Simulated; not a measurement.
# Electron bands of honeycomb ZnO 5 layers

Honeycomb ZnO 5 layers, a = 3.380 Å in the plane. The plot shows bands taken from a PBE calculation by the program (a plane-wave cutoff of 420 eV and 18 × 18 × 1 k-points). Zero is the top of the valence band.

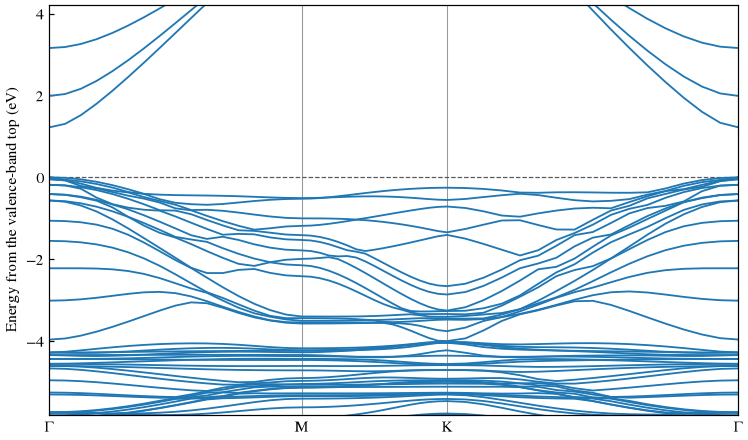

**Where on the path does the valence band peak?** At Γ.

**Where does the lowest empty state lie?** At Γ.

**Is the gap on this path direct, and how large is it?** Direct, 1.22 eV.

Gaps from PBE tend to fall short of measured ones, often by a third or more.

The run (SCF, bands and DOS, PBE-D3(BJ), ZnO, 10 atoms, k-mesh 18×18×1, cutoff 420 eV) took 34 s on 4 threads of Arm Neoverse V1, shared host.
